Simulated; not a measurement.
# Geometry relaxation, with input and output: BH₅O₂

- system: BH₅O₂
- method: RKS B3LYP-D4/def2-SVP

The input holds or restrains some coordinates. It belongs to a series of runs on one base structure; here: pulled along the bonds that form and break, towards end B. Figures and captions count atoms from 1; the log counts them from 0 in places.

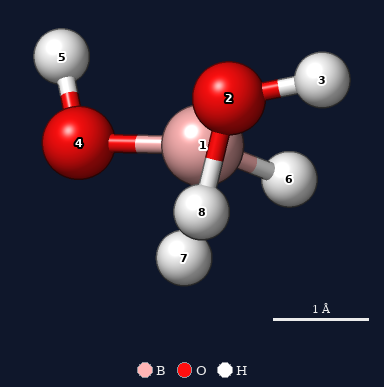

Figure 1. The starting structure (ball-and-stick view, seen at a tilt; atoms are numbered from 1 in the order of the input).

## Results in brief

```json
{"quantity": "outcome", "value": "converged under the restraints of the input"}
{"quantity": "total energy", "value": "−4849.2414 eV"}
{"quantity": "mean-field energy", "value": "−4849.1272 eV"}
{"quantity": "largest force (length of the vector) at the end, held atoms and coordinates included", "value": "0.854 eV/Å"}
{"quantity": "hardware", "value": "1 thread of Intel Xeon @ 2.50GHz (Skylake/Cascade Lake), 32 GiB of memory available, shared host"}
{"quantity": "wall time", "value": "17 s"}
{"quantity": "peak memory", "value": "0.13 GiB"}
```

## The input
```yaml
crystal:
  periodic: [false, false, false]
  atoms:
    - { symbol: B, position_ang: [0.0, 0.0, 0.0] }
    - { symbol: O, position_ang: [0.0, 0.0, 1.76] }
    - { symbol: H, position_ang: [-0.9095, -0.2814, 2.0971] }
    - { symbol: O, position_ang: [1.2211, 0.0, -0.705] }
    - { symbol: H, position_ang: [1.5209, -0.9519, -0.8599] }
    - { symbol: H, position_ang: [-1.0305, 0.0, -0.595] }
    - { symbol: H, position_ang: [0.0668, 1.4124, 0.4698] }
    - { symbol: H, position_ang: [0.0544, 1.1498, 1.3187] }
basis:
  gaussian: { orbitals: def2-SVP }
hamiltonian:
  xc: b3lyp
  dispersion: d4
relax:
  f_tol: 0.15
  max_steps: 25
  restrain:
    - { distance: [0, 6], at: 1.19, k: 30.0 }
    - { distance: [7, 1], at: 1.01, k: 30.0 }
    - { distance: [0, 1], at: 2.61, k: 30.0 }
    - { distance: [7, 6], at: 1.86, k: 30.0 }
```

Command:
```bash
dft run input.yaml --threads 1 --pin off --max-ram 2048MiB --backend cpu --events-out ev --progress --plain --runs-dir out
```

## Log
```
The last accepted step is kept in [file] (removed where the run ends without a failure and the disk answers)
Engine: dft, x86_64-unknown-linux-gnu
Functional definition: B3LYP
  parameter a0 = 0.2
  parameter ax = 0.72
  parameter ac = 0.81
  exchange = (1 - a0 - ax)*slater_x + ax*b88_x + a0*exact_x
  correlation = (1 - ac)*vwn_rpa_c + ac*lyp_c
721 factors; integrals over basis functions are off by at most 4.4e-4 eV
mean field evaluation 1: about -4840.4617 eV, gradient 6.0e1 eV
mean field evaluation 2: about -4827.5232 eV, gradient 1.0e2 eV
mean field evaluation 4: about -4846.7528 eV, gradient 3.6e0 eV
mean field evaluation 8: about -4846.7868 eV, gradient 2.1e-1 eV
mean field -4846.78693697 eV, -178.1161346635 hartree, gradient 3.5e-5 eV, S^2 0.000000; 0 other end points of the search recorded, 0 dependent functions left out
the calculation of the forces begins
reference -4846.78714505 eV, -178.1161423104 hartree; 13, 13 occupied and 54, 54 virtual orbitals, 721 factors
relax step   1: F+E_penalty+E_count = -4846.91507117 eV  Δ(F+E_penalty+E_count) = +0.000e0 eV  max|allowed force component| = 3.669e0 eV/Å  E_restraint = 27.08387916 eV  max|allowed force component, restraints' pulls added| = 3.292e1 eV/Å  Δτ_max = 0.0000 Å  (24 SCF iters, accepted)
  distance B 0 - H 6 = 1.4900 Å
  distance H 7 - O 1 = 1.2328 Å
  distance B 0 - O 1 = 1.7600 Å
  distance H 7 - H 6 = 0.8887 Å
these checks for a lower state are left out or cut short: starts, cluster_reference, orbital_swaps, neighbouring_geometries, increment
722 factors; integrals over basis functions are off by at most 1.1e-3 eV
mean field evaluation 16: about -4846.2931 eV, gradient 1.4e1 eV
mean field -4847.45698547 eV, -178.1407584915 hartree, gradient 4.3e-5 eV, S^2 0.000000; 0 other end points of the search recorded, 0 dependent functions left out
the calculation of the forces begins
reference -4847.45718878 eV, -178.1407659633 hartree; 13, 13 occupied and 54, 54 virtual orbitals, 722 factors
relax step   2: F+E_penalty+E_count = -4847.58314549 eV  Δ(F+E_penalty+E_count) = -6.681e-1 eV  max|allowed force component| = 4.462e0 eV/Å  E_restraint = 11.84014013 eV  max|allowed force component, restraints' pulls added| = 1.979e1 eV/Å  Δτ_max = 0.1949 Å  (28 SCF iters, accepted)
  distance B 0 - H 6 = 1.3824 Å
  distance H 7 - O 1 = 1.1530 Å
  distance B 0 - O 1 = 2.0082 Å
  distance H 7 - H 6 = 1.2520 Å
these checks for a lower state are left out or cut short: starts, cluster_reference, orbital_swaps, neighbouring_geometries, increment
722 factors; integrals over basis functions are off by at most 7.5e-4 eV
mean field -4848.42906461 eV, -178.1764817411 hartree, gradient 3.5e-5 eV, S^2 0.000000; 0 other end points of the search recorded, 0 dependent functions left out
the calculation of the forces begins
reference -4848.42926915 eV, -178.1764892579 hartree; 13, 13 occupied and 54, 54 virtual orbitals, 722 factors
relax step   3: F+E_penalty+E_count = -4848.54933382 eV  Δ(F+E_penalty+E_count) = -9.662e-1 eV  max|allowed force component| = 3.385e0 eV/Å  E_restraint = 2.85963707 eV  max|allowed force component, restraints' pulls added| = 9.155e0 eV/Å  Δτ_max = 0.1948 Å  (28 SCF iters, accepted)
  distance B 0 - H 6 = 1.2517 Å
  distance H 7 - O 1 = 1.0222 Å
  distance B 0 - O 1 = 2.2835 Å
  distance H 7 - H 6 = 1.5770 Å
these checks for a lower state are left out or cut short: starts, cluster_reference, orbital_swaps, neighbouring_geometries, increment
721 factors; integrals over basis functions are off by at most 7.9e-4 eV
mean field evaluation 32: about -4848.9137 eV, gradient 9.1e-6 eV
mean field -4848.91373075 eV, -178.1942928934 hartree, gradient 4.3e-5 eV, S^2 0.000000; 0 other end points of the search recorded, 0 dependent functions left out
the calculation of the forces begins
reference -4848.91393552 eV, -178.1943004185 hartree; 13, 13 occupied and 54, 54 virtual orbitals, 721 factors
relax step   4: F+E_penalty+E_count = -4849.03010662 eV  Δ(F+E_penalty+E_count) = -4.808e-1 eV  max|allowed force component| = 8.241e-1 eV/Å  E_restraint = 0.13130751 eV  max|allowed force component, restraints' pulls added| = 2.541e0 eV/Å  Δτ_max = 0.1945 Å  (29 SCF iters, accepted)
  distance B 0 - H 6 = 1.1860 Å
  distance H 7 - O 1 = 0.9628 Å
  distance B 0 - O 1 = 2.5460 Å
  distance H 7 - H 6 = 1.8109 Å
these checks for a lower state are left out or cut short: starts, cluster_reference, orbital_swaps, neighbouring_geometries, increment
721 factors; integrals over basis functions are off by at most 7.9e-4 eV
mean field -4849.02839589 eV, -178.1985067595 hartree, gradient 4.5e-5 eV, S^2 0.000000; 0 other end points of the search recorded, 0 dependent functions left out
the calculation of the forces begins
reference -4849.02859981 eV, -178.1985142532 hartree; 13, 13 occupied and 54, 54 virtual orbitals, 721 factors
relax step   5: F+E_penalty+E_count = -4849.14684127 eV  Δ(F+E_penalty+E_count) = -1.167e-1 eV  max|allowed force component| = 1.013e0 eV/Å  E_restraint = 0.01693350 eV  max|allowed force component, restraints' pulls added| = 1.013e0 eV/Å  Δτ_max = 0.1995 Å  (28 SCF iters, accepted)
  distance B 0 - H 6 = 1.2005 Å
  distance H 7 - O 1 = 0.9868 Å
  distance B 0 - O 1 = 2.5916 Å
  distance H 7 - H 6 = 1.8719 Å
these checks for a lower state are left out or cut short: starts, cluster_reference, orbital_swaps, neighbouring_geometries, increment
721 factors; integrals over basis functions are off by at most 7.9e-4 eV
mean field -4849.09132979 eV, -178.2008195377 hartree, gradient 2.1e-5 eV, S^2 0.000000; 0 other end points of the search recorded, 0 dependent functions left out
the calculation of the forces begins
reference -4849.09153217 eV, -178.2008269750 hartree; 13, 13 occupied and 54, 54 virtual orbitals, 721 factors
relax step   6: F+E_penalty+E_count = -4849.20590405 eV  Δ(F+E_penalty+E_count) = -5.906e-2 eV  max|allowed force component| = 1.166e0 eV/Å  E_restraint = 0.00930783 eV  max|allowed force component, restraints' pulls added| = 9.948e-1 eV/Å  Δτ_max = 0.1935 Å  (27 SCF iters, accepted)
  distance B 0 - H 6 = 1.2062 Å
  distance H 7 - O 1 = 0.9963 Å
  distance B 0 - O 1 = 2.5978 Å
  distance H 7 - H 6 = 1.8647 Å
these checks for a lower state are left out or cut short: starts, cluster_reference, orbital_swaps, neighbouring_geometries, increment
721 factors; integrals over basis functions are off by at most 7.5e-4 eV
mean field -4849.11849986 eV, -178.2018180193 hartree, gradient 6.0e-6 eV, S^2 0.000000; 0 other end points of the search recorded, 0 dependent functions left out
the calculation of the forces begins
reference -4849.11870195 eV, -178.2018254461 hartree; 13, 13 occupied and 54, 54 virtual orbitals, 721 factors
relax step   7: F+E_penalty+E_count = -4849.23224836 eV  Δ(F+E_penalty+E_count) = -2.634e-2 eV  max|allowed force component| = 5.486e-1 eV/Å  E_restraint = 0.01262855 eV  max|allowed force component, restraints' pulls added| = 2.417e-1 eV/Å  Δτ_max = 0.0883 Å  (27 SCF iters, accepted)
  distance B 0 - H 6 = 1.1993 Å
  distance H 7 - O 1 = 0.9825 Å
  distance B 0 - O 1 = 2.6098 Å
  distance H 7 - H 6 = 1.8610 Å
these checks for a lower state are left out or cut short: starts, cluster_reference, orbital_swaps, neighbouring_geometries, increment
721 factors; integrals over basis functions are off by at most 7.8e-4 eV
mean field -4849.12699565 eV, -178.2021302337 hartree, gradient 5.5e-5 eV, S^2 0.000000; 0 other end points of the search recorded, 0 dependent functions left out
the calculation of the forces begins
reference -4849.12719850 eV, -178.2021376886 hartree; 13, 13 occupied and 54, 54 virtual orbitals, 721 factors
relax step   8: F+E_penalty+E_count = -4849.24124166 eV  Δ(F+E_penalty+E_count) = -8.993e-3 eV  max|allowed force component| = 7.470e-1 eV/Å  E_restraint = 0.01123665 eV  max|allowed force component, restraints' pulls added| = 1.429e-1 eV/Å  Δτ_max = 0.0805 Å  (24 SCF iters, accepted)
  distance B 0 - H 6 = 1.2006 Å
  distance H 7 - O 1 = 0.9858 Å
  distance B 0 - O 1 = 2.6065 Å
  distance H 7 - H 6 = 1.8664 Å
721 factors; integrals over basis functions are off by at most 7.8e-4 eV
mean field evaluation 64: about -4849.1068 eV, gradient 3.4e0 eV
```

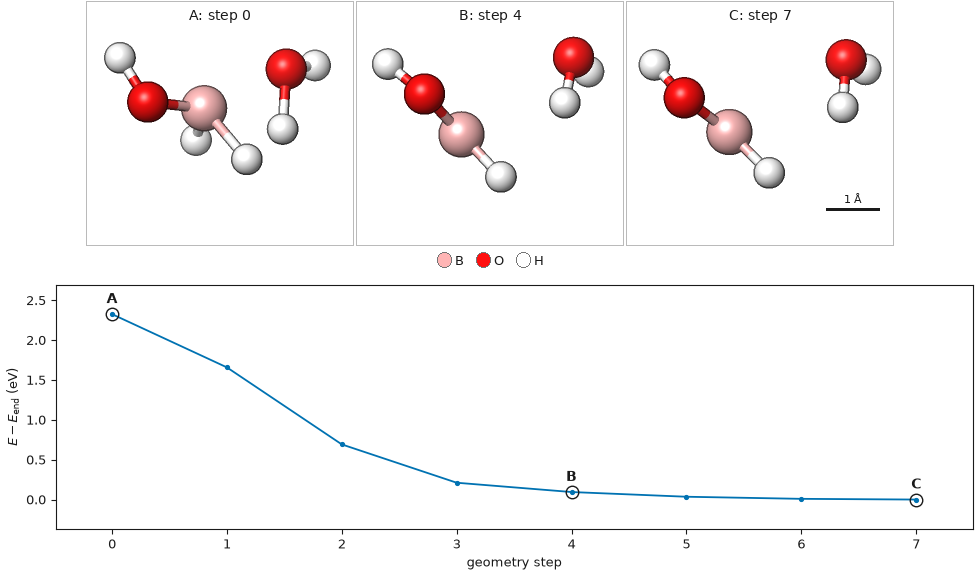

Figure 2. Frames of the restrained relaxation (ball-and-stick view, seen at a tilt) above the curves, on which the letters mark them (the first geometry is step 0 here and step 1 in the log).

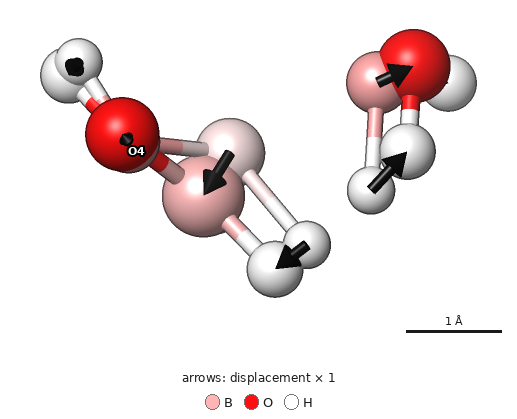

Figure 3. Start (faint) and end (solid) with the displacements as black arrows, at true length (ball-and-stick view, seen at a tilt). The two geometries are laid on each other by the best rigid fit. The largest moves after the best rigid fit, 0.56 Å, are those of B1 and H8. Largest moves by element: H 0.56 Å, B 0.56 Å, O 0.42 Å. Distances before and after: B1–H7 1.490 → 1.201 Å, O2–H8 1.233 → 0.986 Å, B1–O4 1.410 → 1.346 Å, O2–H3 1.010 → 0.969 Å. Among the angles that change: H6–B1–H7 101.3° → 120.9°, O4–B1–H7 96.8° → 116.3°, H3–O2–H8 114.8° → 103.0°. The energy falls by 2.326 eV in 7 geometry steps. Largest force component: 3.7 eV/Å at the start, 0.75 eV/Å at the end. (Atoms are counted from 1 in the order of the input.)

```
mean field -4849.12699565 eV, -178.2021302337 hartree, gradient 5.5e-5 eV, S^2 0.000000; 1 other end points of the search recorded, 0 dependent functions left out
the calculation of the forces begins
reference -4849.12719850 eV, -178.2021376886 hartree; 13, 13 occupied and 54, 54 virtual orbitals, 721 factors
Total energy: -4849.24144451 eV, -178.2063361520 hartree
Atom 0 at     0.108013     0.377581    -0.398094 Å, force    -0.064116    -0.166502     0.054654 eV/Å
Atom 1 at    -0.041928    -0.013875     2.174509 Å, force     0.011002     0.703177    -0.318179 eV/Å
Atom 2 at    -0.997659    -0.152385     2.248282 Å, force     0.019622     0.005576    -0.008857 eV/Å
Atom 3 at     1.344341    -0.049902    -0.716641 Å, force    -0.016250    -0.081303    -0.032126 eV/Å
Atom 4 at     1.348405    -0.957141    -1.047131 Å, force     0.064961     0.000466    -0.034615 eV/Å
Atom 5 at    -0.887755    -0.268316    -0.638082 Å, force     0.028991    -0.030657    -0.010235 eV/Å
Atom 6 at     0.028149     1.490247     0.045697 Å, force    -0.009089     0.316235    -0.062931 eV/Å
Atom 7 at     0.021635     0.902691     1.817159 Å, force    -0.035120    -0.746993     0.412290 eV/Å
Dipole moment:    -0.293584    -0.117261    -0.106327 e Å
```

## Trajectory as extended XYZ (Å, eV, eV/Å), 8 frames, from step=1 to step=8
```
8
Properties=species:S:1:pos:R:3:forces:R:3 step=1 energy=-4846.91507
B     0.0000    0.0000    0.0000    1.8368   3.6688   1.0869
O     0.0000    0.0000    1.7600   -1.4906  -2.8459   0.2387
H    -0.9095   -0.2814    2.0971    1.5783   0.4299  -0.4989
O     1.2211    0.0000   -0.7050   -0.4821  -3.0149   1.1058
H     1.5209   -0.9519   -0.8599   -0.3908   1.6935   0.0319
H    -1.0305    0.0000   -0.5950   -0.6644  -0.8531   0.3460
H     0.0668    1.4124    0.4698   -0.1124   1.6747  -2.2461
H     0.0544    1.1498    1.3187   -0.2748  -0.7530  -0.0645
8
Properties=species:S:1:pos:R:3:forces:R:3 step=2 energy=-4847.58314
B     0.0096    0.0939   -0.1003    1.7263   4.4620   0.4924
O     0.0033    0.0002    1.9056    0.0049   1.1769  -1.3593
H    -0.9136   -0.2852    2.1043    0.4021   0.5971  -0.0037
O     1.2379   -0.0143   -0.7123    0.1066  -2.2795   0.7221
H     1.5165   -0.9490   -0.8593   -0.2582   0.7868  -0.2294
H    -1.0444   -0.0089   -0.6034   -0.9568  -1.3071   0.1710
H     0.0652    1.4231    0.2752   -0.4000  -0.4863  -0.4909
H     0.0488    1.0691    1.4759   -0.6250  -2.9497   0.6978
8
Properties=species:S:1:pos:R:3:forces:R:3 step=3 energy=-4848.54933
B     0.0256    0.2120   -0.2430    0.6962   3.3850   0.0764
O     0.0117    0.0282    2.0331    0.0279   0.8503  -0.7499
H    -0.9148   -0.2719    2.1069    0.3256   0.6063  -0.0207
O     1.2575   -0.0340   -0.7152    0.6521  -1.1935   0.3187
H     1.5117   -0.9516   -0.8635   -0.1651  -0.1941  -0.4048
H    -1.0614   -0.0341   -0.6069   -0.7059  -1.4989   0.0140
H     0.0577    1.4067    0.1290   -0.3296  -0.1220  -0.0875
H     0.0352    0.9737    1.6452   -0.5013  -1.8333   0.8537
8
Properties=species:S:1:pos:R:3:forces:R:3 step=4 energy=-4849.03011
B     0.0419    0.3412   -0.3875    0.0836   0.1331  -0.0954
O     0.0132    0.0268    2.1388   -0.1359  -0.6379   0.1045
H    -0.9161   -0.2576    2.1086    0.2151   0.2829   0.0227
O     1.2977   -0.0585   -0.7057   -0.3829   0.0684   0.2531
H     1.4968   -0.9783   -0.8835   -0.2927  -0.4084  -0.3058
H    -1.0882   -0.1095   -0.6086    0.8227  -0.5160  -0.0098
H     0.0524    1.4453    0.0454   -0.1455   0.8241   0.0334
H     0.0254    0.9195    1.7781   -0.1645   0.2537  -0.0028
8
Properties=species:S:1:pos:R:3:forces:R:3 step=5 energy=-4849.14684
B     0.0428    0.4025   -0.3943   -0.4782  -0.5101   0.2772
O     0.0135   -0.0415    2.1588   -0.4603   0.5502  -0.3315
H    -0.9603   -0.1367    2.1053    0.5847   0.1904   0.0681
O     1.2894   -0.0711   -0.5071    0.5410  -0.6355  -1.0129
H     1.3794   -0.9405   -0.9589   -0.2183   0.7124   0.6135
H    -0.9559   -0.2415   -0.6783    0.2497   0.1084  -0.1549
H    -0.0750    1.5231    0.0198    0.0433   0.3151  -0.0150
H     0.1892    0.8348    1.7404   -0.2620  -0.7309   0.5556
8
Properties=species:S:1:pos:R:3:forces:R:3 step=6 energy=-4849.20590
B     0.0795    0.3619   -0.3988    0.6659   0.1794   0.0308
O    -0.0353   -0.0274    2.1670    0.5541   1.1610  -0.5468
H    -0.9828   -0.1458    2.2569   -0.4789  -0.0358   0.0440
O     1.3302   -0.0652   -0.6961   -0.3292   0.9948   0.4245
H     1.3982   -0.9512   -1.0239   -0.0534  -0.9267  -0.3678
H    -0.9211   -0.2260   -0.6660   -0.2732  -0.4078  -0.0955
H     0.0096    1.4840    0.0383    0.0137   0.2012  -0.0548
H     0.0450    0.8986    1.8084   -0.0990  -1.1661   0.5657
8
Properties=species:S:1:pos:R:3:forces:R:3 step=7 energy=-4849.23225
B     0.1197    0.3841   -0.3820   -0.0682  -0.4359  -0.2851
O    -0.0653   -0.0264    2.1887    0.0683   0.5486  -0.3259
H    -1.0198   -0.1287    2.3140    0.0033  -0.0008  -0.0424
O     1.3517   -0.0499   -0.7208   -0.0553   0.0075  -0.0209
H     1.3673   -0.9459   -1.0846   -0.0327   0.0733   0.0910
H    -0.8799   -0.2691   -0.6009    0.0873   0.0258   0.0051
H     0.0388    1.5126    0.0158    0.0402   0.2865   0.1088
H     0.0108    0.8522    1.7554   -0.0429  -0.5052   0.4693
8
Properties=species:S:1:pos:R:3:forces:R:3 step=8 energy=-4849.24124
B     0.1080    0.3776   -0.3981   -0.0641  -0.1665   0.0547
O    -0.0419   -0.0139    2.1745    0.0110   0.7032  -0.3182
H    -0.9977   -0.1524    2.2483    0.0196   0.0056  -0.0089
O     1.3443   -0.0499   -0.7166   -0.0163  -0.0813  -0.0321
H     1.3484   -0.9571   -1.0471    0.0650   0.0005  -0.0346
H    -0.8878   -0.2683   -0.6381    0.0290  -0.0307  -0.0102
H     0.0281    1.4902    0.0457   -0.0091   0.3162  -0.0629
H     0.0216    0.9027    1.8172   -0.0351  -0.7470   0.4123
```
